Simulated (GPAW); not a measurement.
# MoGe2N4 monolayer in an electric field

Wanted: the out-of-plane polarisability of MoGe2N4 monolayer.

Calculated with GPAW 26.7.0; GPAW, PAW setups; layer in a repeated cell with vacuum, relaxation of atoms and in-plane cell, in the first sound run; inputs show where later runs differ.

## Step 1: The structure

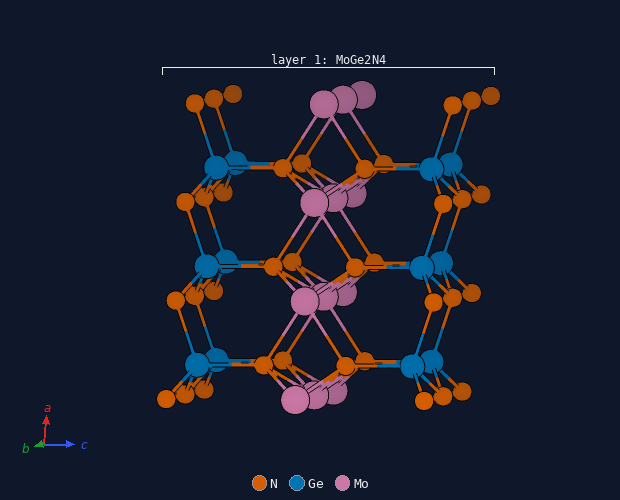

The cell as given, from the side, with the c axis across the page (nitrogen orange, germanium blue, molybdenum pink). 3×2×1 cells are drawn. Bonds to atoms that aren't drawn are left out. Some periodic images of atoms are drawn too.

The cell holds 7 atoms: 4 N, 2 Ge and 1 Mo. Its edges and angles: a = 3.020 Å, b = 3.020 Å, c = 21.109 Å, α = 90.0°, β = 90.0°, γ = 120.0°. Vacuum lies along c.

## Step 2: Relaxation

The atoms are relaxed first, since the surface dipole, and with it the work function, follows the positions of the outer layers.

The input, run.py:

```python
import json
import numpy as np
from ase import Atoms
from ase.filters import FrechetCellFilter
from ase.optimize import BFGS
from gpaw import GPAW, PW

slab = Atoms(
    ['N', 'Ge', 'N', 'Mo', 'N', 'Ge', 'N'],
    positions=[
        [0.00000, 0.00000, 7.00000],
        [-0.00000, 1.74360, 7.58776],
        [-0.00000, 1.74360, 9.42776],
        [0.00000, 0.00000, 10.55455],
        [-0.00000, 1.74360, 11.68133],
        [-0.00000, 1.74360, 13.52133],
        [0.00000, 0.00000, 14.10910]],
    cell=[[3.02, 0.0, 0.0], [-1.51, 2.6154, 0.0], [0.0, 0.0, 21.1091]],
    pbc=[True, True, True])

slab.calc = GPAW(mode=PW(600), xc='PBE', kpts={'size': (12, 12, 1), 'gamma': True},
                 occupations={'name': 'fermi-dirac', 'width': 0.05}, nbands='200%',
                 convergence={'density': 1e-05}, maxiter=200,
                 symmetry={'tolerance': 1e-3}, txt='slab.txt')
result = {}
# The in-plane cell is free; stress needs a cell that repeats along all three vectors
path = []
opt = BFGS(FrechetCellFilter(slab, mask=[1, 1, 0, 0, 0, 1]), maxstep=0.2)
opt.attach(lambda: path.append((slab.get_potential_energy(), slab.positions.tolist(), slab.get_forces().tolist())))
result['relaxed'] = bool(opt.run(fmax=0.02, steps=45))
result['path'] = path
result['cell'] = slab.cell.tolist()
print('in-plane lattice', slab.cell.cellpar().round(4)[[0, 1, 5]])
energy = slab.get_potential_energy()
fermi = slab.calc.get_fermi_level()
v = slab.calc.get_electrostatic_potential().mean((0, 1)) - fermi
n = slab.calc.get_pseudo_density().mean((0, 1))
L = slab.cell[2, 2]
z = np.arange(len(v)) * L / len(v)
low, high = slab.positions[:, 2].min(), slab.positions[:, 2].max()
below, above = np.interp([low - 4.8, high + 4.8], z, v)
slopes = [np.interp(x, z, np.gradient(v, z)) for x in (low - 4.8, high + 4.8)]
eps = np.array([[slab.calc.get_eigenvalues(k, s) for k in range(len(slab.calc.get_ibz_k_points()))]
                for s in range(slab.calc.get_number_of_spins())]) - fermi
top, bottom = eps[eps < 0].max(), eps[eps > 0].min()
dipole = slab.get_dipole_moment()[2]
print(f'energy {energy:.4f} eV, Fermi level {fermi:.4f} eV, dipole {dipole:.5f} e A')
print(f'potential 4.8 A off the faces, from the Fermi level: lower {below:.4f} eV, upper {above:.4f} eV')
print(f'slope of the potential there: lower {slopes[0]:.5f}, upper {slopes[1]:.5f} eV/A')
print(f'nearest levels on the mesh: {top:.4f} and {bottom:.4f} eV')
print('magnetic moment', round(slab.get_magnetic_moment(), 3))
result.update(energy=energy, fermi=fermi, dipole=dipole, below=below, above=above, slopes=slopes, edges=[top, bottom],
              z=z.tolist(), v=v.tolist(), n=n.tolist(), positions=slab.positions.tolist(),
              forces=slab.get_forces(apply_constraint=False).tolist(), moments=slab.get_magnetic_moments().tolist())
json.dump(result, open('result.json', 'w'))
```

Run with:

```console
> OMP_NUM_THREADS=1 OPENBLAS_NUM_THREADS=1 python run.py
```

What it wrote:

```text
Step          Energy          fmax
BFGS:    0      -54.345946        1.221481
BFGS:    1      -54.407388        0.824623
BFGS:    2      -54.551031        0.824038
BFGS:    3      -54.614591        0.867332
BFGS:    4      -54.656459        0.667704
BFGS:    5      -54.676374        0.276014
BFGS:    6      -54.676969        0.225235
BFGS:    7      -54.673854        0.198184
BFGS:    8      -54.665766        0.136360
BFGS:    9      -54.656137        0.113961
BFGS:   10      -54.649008        0.071152
BFGS:   11      -54.647886        0.018536
in-plane lattice [  2.9822   2.9822 120.    ]
energy -54.6479 eV, Fermi level 2.1468 eV, dipole 0.00120 e A
potential 4.8 A off the faces, from the Fermi level: lower 5.1316 eV, upper 5.1322 eV
slope of the potential there: lower -0.00095, upper 0.00070 eV/A
nearest levels on the mesh: -0.6957 and 0.6369 eV
magnetic moment 0.0
```

Elapsed: 16 min, on 1 thread of Arm Neoverse V2, shared host; peak memory 0.43 GiB.

This step gave:

```yaml
dipole_along_the_normal: 0.001195 e·Å
levels_nearest_the_fermi_level_on_the_mesh: -0.6957, 0.6369 eV from the Fermi level
```

The electrostatic potential energy of an electron (without an applied field's), less the Fermi level, planar mean oscillates, so the rows of the table below give means over windows of 1.14 Å about each position, cut where the curve ends. Its maxima inside the range that stand out by 2 % of the span (Å: eV): 8.6: -0.0475, 9.8: -8.54, 11.3: -8.54, 12.5: -0.0468. Its minima: 7.4: -24.0, 9.3: -12.7, 10.6: -27.1, 11.8: -12.7, 13.7: -24.0.

The electrostatic potential energy of an electron (without an applied field's), less the Fermi level, planar mean by z; means over each step:

```
z (Å)  electrostatic potential energy of an electron (without an applied field's), less the Fermi level, planar mean (eV)
 0.57                                                                                                                5.13
 1.71                                                                                                                5.13
 2.85                                                                                                                5.13
 3.99                                                                                                                5.12
 5.13                                                                                                                4.88
 6.27                                                                                                               -4.39
 7.41                                                                                                               -19.7
 8.55                                                                                                               -2.91
 9.69                                                                                                               -11.8
10.83                                                                                                               -19.2
11.97                                                                                                               -6.58
13.11                                                                                                               -10.3
14.25                                                                                                               -16.7
15.39                                                                                                                3.35
16.53                                                                                                                5.09
17.67                                                                                                                5.13
18.81                                                                                                                5.13
19.95                                                                                                                5.13
```

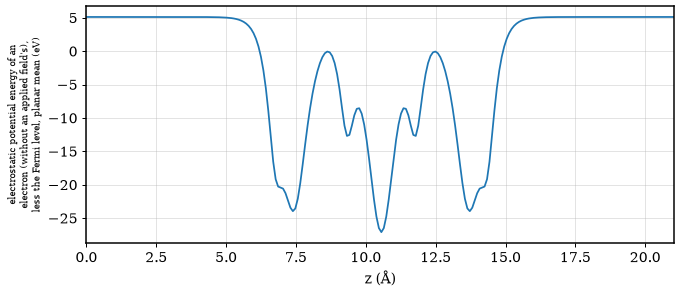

Electrostatic potential energy of an electron (without an applied field's), less the Fermi level, planar mean against z.

The pseudo valence density, planar mean by z:

```
z (Å)  pseudo valence density, planar mean (e/Å³)
    3                                      9.3e-6
    4                                      2.1e-4
    5                                     0.00571
    6                                       0.170
    7                                       0.837
    8                                       0.295
    9                                       0.534
   10                                       0.751
   11                                       0.921
   12                                       0.619
   13                                       0.263
   14                                       0.705
   15                                       0.244
   16                                     0.00794
   17                                      3.0e-4
   18                                      1.3e-5
```

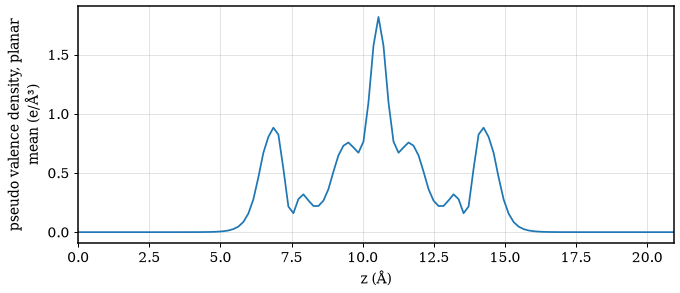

Pseudo valence density, planar mean against z.

The relaxation lowered the energy of the cell by 0.302 eV (energies extrapolated to zero smearing; the optimiser's log prints free energies). The largest force left on a free atom is 0.019 eV/Å.

## Step 3: The slab's potential

With the geometry fixed, the planar mean of the potential gives the vacuum level on each side.

This step: GPAW, PAW setups; slab in vacuum (GPAW 26.7.0).

The cell differs from the one that the last finished run ended in (c 21.109 → 21.574 Å).

run.py: that of step 2 with these lines changed.

```diff
@@ -3,4 +3,2 @@
 from ase import Atoms
-from ase.filters import FrechetCellFilter
-from ase.optimize import BFGS
 from gpaw import GPAW, PW
@@ -10,25 +8,18 @@
     positions=[
-        [0.00000, 0.00000, 7.00000],
-        [-0.00000, 1.74360, 7.58776],
-        [-0.00000, 1.74360, 9.42776],
-        [0.00000, 0.00000, 10.55455],
-        [-0.00000, 1.74360, 11.68133],
-        [-0.00000, 1.74360, 13.52133],
-        [0.00000, 0.00000, 14.10910]],
-    cell=[[3.02, 0.0, 0.0], [-1.51, 2.6154, 0.0], [0.0, 0.0, 21.1091]],
-    pbc=[True, True, True])
+        [0.00000, -0.00000, 7.00000],
+        [0.00000, 1.72179, 7.67306],
+        [0.00000, 1.72179, 9.56434],
+        [-0.00000, -0.00000, 10.78700],
+        [0.00000, 1.72179, 12.00965],
+        [0.00000, 1.72179, 13.90093],
+        [0.00000, -0.00000, 14.57400]],
+    cell=[[2.98222, 0.0, 0.0], [-1.49111, 2.58268, 0.0], [0.0, 0.0, 21.574]],
+    pbc=[True, True, False])
 
-slab.calc = GPAW(mode=PW(600), xc='PBE', kpts={'size': (12, 12, 1), 'gamma': True},
+slab.calc = GPAW(mode=PW(500), xc='PBE', kpts={'size': (12, 12, 1), 'gamma': True},
                  occupations={'name': 'fermi-dirac', 'width': 0.05}, nbands='200%',
                  convergence={'density': 1e-05}, maxiter=200,
+                 poissonsolver={'dipolelayer': 'xy'},
                  symmetry={'tolerance': 1e-3}, txt='slab.txt')
 result = {}
-# The in-plane cell is free; stress needs a cell that repeats along all three vectors
-path = []
-opt = BFGS(FrechetCellFilter(slab, mask=[1, 1, 0, 0, 0, 1]), maxstep=0.2)
-opt.attach(lambda: path.append((slab.get_potential_energy(), slab.positions.tolist(), slab.get_forces().tolist())))
-result['relaxed'] = bool(opt.run(fmax=0.02, steps=45))
-result['path'] = path
-result['cell'] = slab.cell.tolist()
-print('in-plane lattice', slab.cell.cellpar().round(4)[[0, 1, 5]])
 energy = slab.get_potential_energy()
```

What it wrote:

```text
energy -52.9880 eV, Fermi level 2.0152 eV, dipole 0.00123 e A
potential 4.8 A off the faces, from the Fermi level: lower 5.1054 eV, upper 5.1081 eV
slope of the potential there: lower -0.00050, upper 0.00050 eV/A
nearest levels on the mesh: -0.6983 and 0.6398 eV
magnetic moment 0.0
```

Wall time 51 s (1 thread); peak memory 0.25 GiB.

Numbers from this step:

| Item | Value |
| --- | --- |
| dipole along the normal | 0.001229 e·Å |
| levels nearest the Fermi level on the mesh | -0.6983, 0.6398 eV from the Fermi level |
| upper work function | 5.108 eV |
| lower work function | 5.105 eV |
| upper ionisation energy | 5.806 eV |

The electrostatic potential energy of an electron (without an applied field's), less the Fermi level, planar mean oscillates, so the rows of the table below give means over windows of 1.06 Å about each position, cut where the curve ends. Its maxima inside the range that stand out by 2 % of the span (Å: eV): 8.9: -0.0531, 9.9: -8.58, 11.7: -8.58, 12.7: -0.0520. Its minima: 7.6: -23.9, 9.6: -12.7, 10.8: -27.1, 11.9: -12.7, 14.0: -23.9.

Table of electrostatic potential energy of an electron (without an applied field's), less the Fermi level, planar mean by z; means over each step:

```
z (Å)  electrostatic potential energy of an electron (without an applied field's), less the Fermi level, planar mean (eV)
 0.53                                                                                                                5.11
 1.59                                                                                                                5.11
 2.65                                                                                                                5.10
 3.71                                                                                                                5.10
 4.77                                                                                                                5.07
 5.83                                                                                                                4.00
 6.89                                                                                                               -12.8
 7.95                                                                                                               -16.0
 9.01                                                                                                               -3.42
10.07                                                                                                               -13.2
11.13                                                                                                               -18.6
12.19                                                                                                               -6.87
13.25                                                                                                               -8.21
14.31                                                                                                               -19.9
15.37                                                                                                                1.24
16.43                                                                                                                4.99
17.49                                                                                                                5.10
18.55                                                                                                                5.11
19.61                                                                                                                5.11
20.67                                                                                                                5.11
```

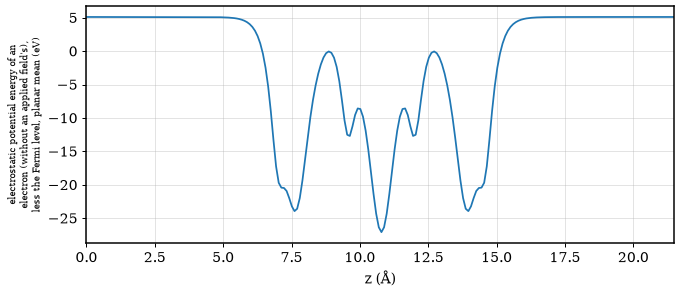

Electrostatic potential energy of an electron (without an applied field's), less the Fermi level, planar mean, plotted against z.

The pseudo valence density, planar mean oscillates, so the rows of the table below give means over windows of 2 Å about each position, cut where the curve ends. Its maxima inside the range that stand out by 2 % of the span (Å: e/Å³): 7.1: 0.885, 8.1: 0.321, 9.6: 0.746, 10.8: 1.82, 11.9: 0.746, 13.5: 0.321, 14.4: 0.885. Its minima: 7.7: 0.151, 8.7: 0.220, 10.0: 0.680, 11.6: 0.680, 12.9: 0.220, 13.9: 0.151.

Table of pseudo valence density, planar mean by z; means over each step:

```
z (Å)  pseudo valence density, planar mean (e/Å³)
    2                                      2.2e-6
    4                                      4.0e-4
    6                                       0.224
    8                                       0.382
   10                                       0.931
   12                                       0.639
   14                                       0.471
   16                                      0.0787
   18                                      1.1e-4
```

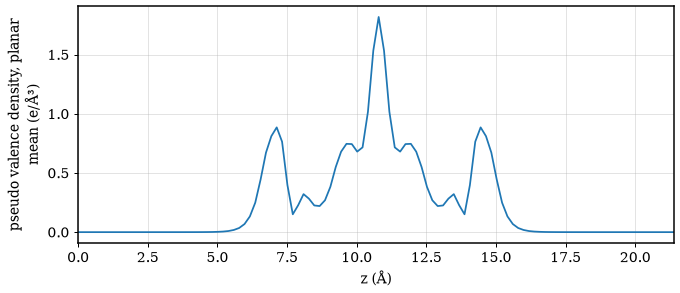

Pseudo valence density, planar mean, plotted against z.

Force by atom:

```
atom  x (eV/Å)  y (eV/Å)  z (eV/Å)    size
  N1    0.0000    0.0000   -0.0823  0.0823
 Ge2    0.0000    0.0000    0.0386  0.0386
  N3    0.0000    0.0000   -0.0140  0.0140
 Mo4    0.0000    0.0000    0.0000  0.0000
  N5    0.0000    0.0000    0.0140  0.0140
 Ge6    0.0000    0.0000   -0.0386  0.0386
  N7    0.0000    0.0000    0.0823  0.0823
```

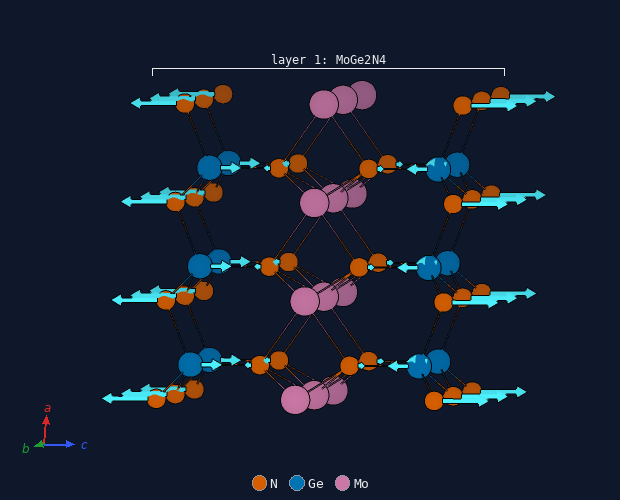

Force as arrows, the longest 0.0823 eV/Å. Bonds to atoms that aren't drawn are left out. 3×2×1 cells are drawn. Some periodic images of atoms are drawn too.

The layer is gapped, so the Fermi level lies somewhere inside the gap, set by smearing and numerics, and these work functions are no property of the material; the band edges below the vacuum level are. The potential is flat to 5.0e-4 eV/Å where it is read, so the vacuum is wide enough.

[end of part 1 of 3]

[Logs are printed without paths, hosts, clocks, repeated set-up lines and the standing remarks that a program may print on its own settings, such as how far it seeks lower states.]

[Hosts, paths, dates, database ids (printed as entryN), source tags and the programs' standing remarks are cut or masked in the printed files.]
